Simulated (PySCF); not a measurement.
**Run report: C₅H₆F₂, geometry relaxation**

C₅H₆F₂, computed with PBE0-D3(BJ)/def2-SVP geometry optimisation, gas phase (PySCF 2.14.0).

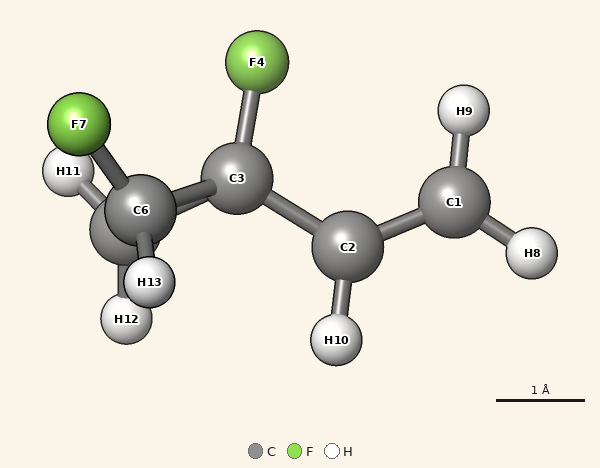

The input geometry (ball-and-stick view, seen on its broad side; atoms are numbered from 1 in the order of the input). Bond lengths as drawn: C–C 1.34 to 1.51 Å, C–F 1.34 to 1.37 Å and C–H 1.06 to 1.09 Å.

Input
```
{"job": {"xc": "PBE0", "basis": "def2-SVP", "d3": "d3bj", "grid": 1, "shake": 0.01, "kind": "geom"}, "charge": 0, "multiplicity": 1}
C      2.300290    -0.038570    -0.247440
C      1.046190    -0.110470     0.227080
C     -0.186950     0.046040    -0.594800
F      0.112380     0.299710    -1.909620
C     -1.416410    -0.764640    -0.315570
C     -1.399680     0.710520    -0.001750
F     -2.128170     1.528570    -0.778730
H      3.157270    -0.127020     0.375070
H      2.457980     0.193620    -1.274350
H      0.859540    -0.309100     1.284110
H     -1.993450    -1.061410    -1.161630
H     -1.401810    -1.464550     0.514920
H     -1.401350     1.080390     1.011140
```

The first line tells a small driver script what to run in PySCF; the rest is the geometry in Å.

Run on 1 CPU thread, shared host.

Launched with:
```bash
OMP_NUM_THREADS=1 python <driver script> task.json out
```

What the program printed
```
step   0  E = -393.04428875  max force = 0.033413
step   1  E = -393.04112126  max force = 0.039703
step   2  E = -393.04477943  max force = 0.016954
step   3  E = -393.04734298  max force = 0.013543
step   4  E = -393.04765241  max force = 0.004871
step   5  E = -393.04834979  max force = 0.003285
step   6  E = -393.04840903  max force = 0.001545
step   7  E = -393.04843626  max force = 0.000892
step   8  E = -393.04844884  max force = 0.000520
step   9  E = -393.04844963  max force = 0.000280
optimisation converged
```

Trajectory as extended XYZ (Å, eV, eV/Å), 8 of the 10 frames kept, from step=0 to step=9
```
13
Properties=species:S:1:pos:R:3:forces:R:3 step=0 energy=-10695.27986
C     2.3003   -0.0386   -0.2474   -1.7182   0.1764   0.3505
C     1.0462   -0.1105    0.2271    0.1559  -0.1102  -0.2424
C    -0.1870    0.0460   -0.5948    1.1961   0.1612  -0.2689
F     0.1124    0.2997   -1.9096   -0.5442  -0.0132   0.5709
C    -1.4164   -0.7646   -0.3156    0.4024   0.7401   0.9889
C    -1.3997    0.7105   -0.0018   -0.1940  -0.4748  -0.7704
F    -2.1282    1.5286   -0.7787   -0.1081   0.0832  -0.4351
H     3.1573   -0.1270    0.3751    0.8028  -0.1954   0.7627
H     2.4580    0.1936   -1.2744    0.1887   0.1202  -1.0868
H     0.8595   -0.3091    1.2841    0.0226  -0.0390   0.1680
H    -1.9934   -1.0614   -1.1616   -0.5195  -0.1762  -0.8703
H    -1.4018   -1.4646    0.5149    0.0418  -0.2245   0.1352
H    -1.4014    1.0804    1.0111    0.2737  -0.0478   0.6977
13
Properties=species:S:1:pos:R:3:forces:R:3 step=1 energy=-10695.19367
C     1.3636    1.7041    0.3968    2.0416   0.7694  -0.1318
C     0.7680    0.5338    0.4494   -1.0074  -0.7885  -0.0758
C    -0.1413    0.0462   -0.5961   -0.9617   0.0724   0.4021
F    -0.4472    0.9611   -1.5466    0.5179  -0.1317  -0.3281
C    -0.2562   -1.4075   -0.9498   -0.3889  -0.3497   0.1163
C    -1.3682   -0.7566   -0.1989    0.2234   0.2191   0.2539
F    -2.4740   -0.4717   -0.9133   -0.1768  -0.0379   0.0238
H     2.0935    1.9344    1.1963   -0.5077   0.3056  -0.2376
H     1.4297    2.2929   -0.5355   -0.4074  -0.0324   0.4624
H     0.8223   -0.0843    1.3507    0.1167  -0.1112  -0.0248
H    -0.5403   -1.6754   -1.9697    0.1771   0.1321  -0.1290
H     0.3505   -2.1444   -0.4205    0.2323   0.0700  -0.0635
H    -1.5907   -0.9421    0.8654    0.1409  -0.1172  -0.2681
13
Properties=species:S:1:pos:R:3:forces:R:3 step=3 energy=-10695.36297
C     1.4186    1.6719    0.3745    0.0852  -0.4774   0.1063
C     0.7785    0.4977    0.4687   -0.0275   0.6964  -0.1639
C    -0.1579    0.0461   -0.5738   -0.2953  -0.0961   0.1916
F    -0.3525    0.9370   -1.5760    0.1118  -0.1021  -0.0188
C    -0.2812   -1.4067   -0.9368   -0.1250  -0.2931   0.1257
C    -1.3920   -0.7435   -0.1940    0.0881   0.2507  -0.2929
F    -2.5046   -0.4581   -0.9037   -0.0453  -0.0429   0.0520
H     2.0963    2.0091    1.1572    0.0346   0.0319   0.1402
H     1.3256    2.3050   -0.5100   -0.1121  -0.0285  -0.0169
H     0.8568   -0.1372    1.3603    0.1058   0.0174  -0.1246
H    -0.5108   -1.6385   -1.9805    0.0676   0.0964  -0.0204
H     0.3427   -2.1362   -0.4135    0.0541   0.0233  -0.0577
H    -1.6101   -0.9559    0.8557    0.0580  -0.0762   0.0794
13
Properties=species:S:1:pos:R:3:forces:R:3 step=4 energy=-10695.37139
C     1.4492    1.6833    0.3744   -0.0838  -0.1422   0.0939
C     0.7561    0.5470    0.4192   -0.2051  -0.2198   0.0088
C    -0.1933    0.0554   -0.5947    0.1030   0.1764   0.0106
F    -0.3737    0.8950   -1.6411   -0.0423   0.0454  -0.0231
C    -0.2894   -1.4122   -0.9165    0.0166  -0.1620   0.1438
C    -1.4071   -0.7431   -0.1903   -0.0328   0.0909  -0.2482
F    -2.5366   -0.5079   -0.8924    0.0293  -0.0201   0.0671
H     2.1077    1.9016    1.2150    0.1209   0.2505  -0.0531
H     1.3697    2.3915   -0.4522    0.0194  -0.0157  -0.0261
H     0.8616   -0.1119    1.2878    0.0456  -0.0447   0.0073
H    -0.4943   -1.6548   -1.9626    0.0125   0.0712  -0.0109
H     0.3654   -2.1080   -0.3854   -0.0279  -0.0228  -0.0175
H    -1.6056   -0.9452    0.8667    0.0446  -0.0070   0.0474
13
Properties=species:S:1:pos:R:3:forces:R:3 step=5 energy=-10695.39037
C     1.4351    1.6663    0.3789    0.0881   0.1689  -0.0256
C     0.7566    0.5251    0.4565   -0.0540  -0.1317   0.0380
C    -0.1850    0.0559   -0.5732    0.0212  -0.0178   0.0526
F    -0.3466    0.9121   -1.6094   -0.0328   0.0133  -0.0102
C    -0.2892   -1.4083   -0.9176    0.0262  -0.0759   0.0722
C    -1.4088   -0.7371   -0.1976   -0.0594   0.0398  -0.1418
F    -2.5299   -0.4828   -0.9052    0.0111  -0.0216   0.0499
H     2.1282    1.9704    1.1666   -0.0236  -0.0057  -0.0079
H     1.3131    2.3267   -0.4821    0.0144   0.0295  -0.0096
H     0.8784   -0.1380    1.3195   -0.0057  -0.0298   0.0015
H    -0.4773   -1.6239   -1.9724   -0.0018   0.0410  -0.0135
H     0.3523   -2.1197   -0.3916   -0.0230  -0.0221  -0.0068
H    -1.6174   -0.9561    0.8556    0.0394   0.0122   0.0011
13
Properties=species:S:1:pos:R:3:forces:R:3 step=6 energy=-10695.39198
C     1.4345    1.6706    0.3782   -0.0311  -0.0327   0.0052
C     0.7602    0.5225    0.4573    0.0199   0.0561  -0.0186
C    -0.1818    0.0527   -0.5727    0.0307  -0.0130   0.0527
F    -0.3449    0.9103   -1.6081   -0.0082  -0.0072  -0.0180
C    -0.2909   -1.4128   -0.9173    0.0139  -0.0249   0.0307
C    -1.4081   -0.7361   -0.1997   -0.0519   0.0155  -0.0794
F    -2.5300   -0.4789   -0.9037    0.0090  -0.0120   0.0333
H     2.1218    1.9780    1.1689    0.0028  -0.0039   0.0014
H     1.3125    2.3325   -0.4824   -0.0017   0.0023   0.0029
H     0.8837   -0.1428    1.3189    0.0024   0.0022  -0.0048
H    -0.4778   -1.6217   -1.9738    0.0008   0.0258  -0.0078
H     0.3438   -2.1306   -0.3918   -0.0125  -0.0115  -0.0062
H    -1.6137   -0.9531    0.8542    0.0259   0.0033   0.0088
13
Properties=species:S:1:pos:R:3:forces:R:3 step=8 energy=-10695.39307
C     1.4289    1.6760    0.3809   -0.0158  -0.0048   0.0014
C     0.7649    0.5221    0.4556    0.0020   0.0108  -0.0044
C    -0.1751    0.0467   -0.5730    0.0176  -0.0139  -0.0002
F    -0.3321    0.8966   -1.6167   -0.0001  -0.0003  -0.0053
C    -0.2947   -1.4197   -0.9160    0.0003   0.0268  -0.0047
C    -1.4075   -0.7328   -0.2023   -0.0085  -0.0068   0.0124
F    -2.5322   -0.4702   -0.8970   -0.0028  -0.0009   0.0001
H     2.1145    1.9847    1.1725    0.0038  -0.0021   0.0009
H     1.3002    2.3421   -0.4754   -0.0010  -0.0028  -0.0003
H     0.8960   -0.1457    1.3141    0.0019   0.0031   0.0002
H    -0.4764   -1.6133   -1.9765    0.0009  -0.0043   0.0021
H     0.3271   -2.1497   -0.3925    0.0005  -0.0025  -0.0015
H    -1.6040   -0.9462    0.8543    0.0014  -0.0022  -0.0006
13
Properties=species:S:1:pos:R:3:forces:R:3 step=9 energy=-10695.39309
C     1.4275    1.6767    0.3815   -0.0034   0.0033   0.0002
C     0.7655    0.5218    0.4555   -0.0001   0.0033  -0.0005
C    -0.1737    0.0457   -0.5732    0.0050  -0.0087  -0.0038
F    -0.3295    0.8949   -1.6179   -0.0017   0.0014  -0.0008
C    -0.2951   -1.4200   -0.9162   -0.0009   0.0144  -0.0012
C    -1.4073   -0.7324   -0.2023   -0.0008  -0.0023   0.0081
F    -2.5322   -0.4682   -0.8960   -0.0012  -0.0024  -0.0001
H     2.1136    1.9855    1.1727   -0.0007  -0.0003   0.0004
H     1.2978    2.3428   -0.4747    0.0000  -0.0016  -0.0006
H     0.8974   -0.1457    1.3141    0.0021  -0.0003  -0.0005
H    -0.4769   -1.6129   -1.9768    0.0010  -0.0041   0.0008
H     0.3252   -2.1517   -0.3931    0.0012  -0.0010  -0.0010
H    -1.6029   -0.9458    0.8545   -0.0005  -0.0015  -0.0008
```

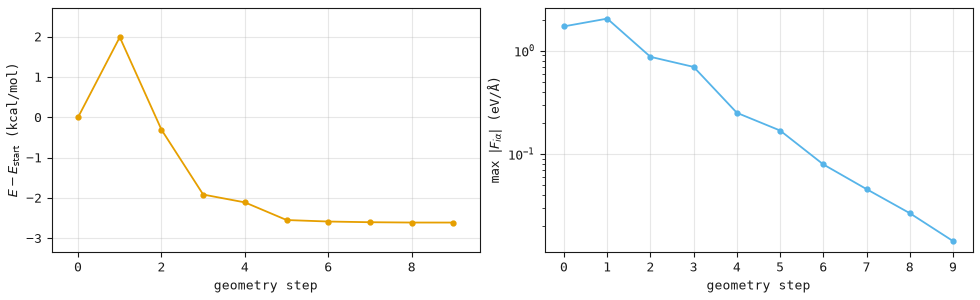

Progress of the relaxation, step by step (steps are counted from 0).

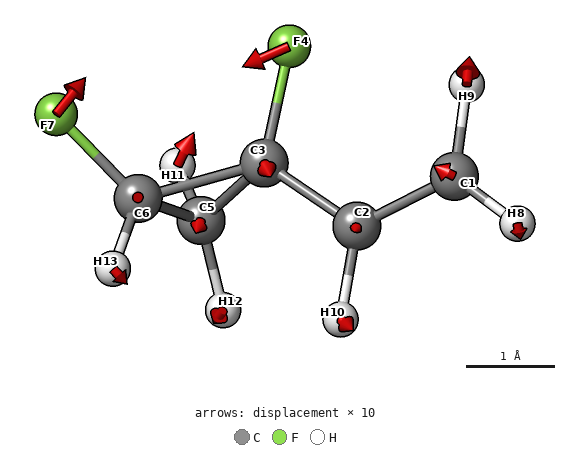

The starting structure with the displacements as red arrows, magnified 10 times (ball-and-stick view, seen at a tilt). The two geometries are laid on each other by the best rigid fit. The energy falls by 2.61 kcal/mol in 9 geometry steps. The largest force component goes from 1.7 to 0.014 eV/Å. F4 moves most after the best rigid fit: 0.060 Å. By element the largest moves are F 0.060 Å, H 0.046 Å, C 0.029 Å. Among the contacts that change: C1–H8 1.063 → 1.092 Å, C5–H11 1.066 → 1.093 Å, C5–C6 1.508 → 1.490 Å, C2–C3 1.490 → 1.472 Å. Among the angles that change: F4–C3–C6 118.2° → 114.8°, F7–C6–H13 109.5° → 112.7°, C3–C5–H11 116.5° → 113.9°. (Atoms are counted from 1 in the order of the input.)

Results in brief

```json
{"quantity": "outcome", "value": "converged"}
{"quantity": "total energy", "value": "−393.048450 hartree"}
{"quantity": "dipole moment", "value": "2.52 D"}
{"quantity": "point group", "value": "C1"}
{"quantity": "wall time", "value": "67 s"}
{"quantity": "peak memory", "value": "0.55 GiB"}
```

Hardware: one thread of Arm Neoverse V1. The machine was shared with other jobs.
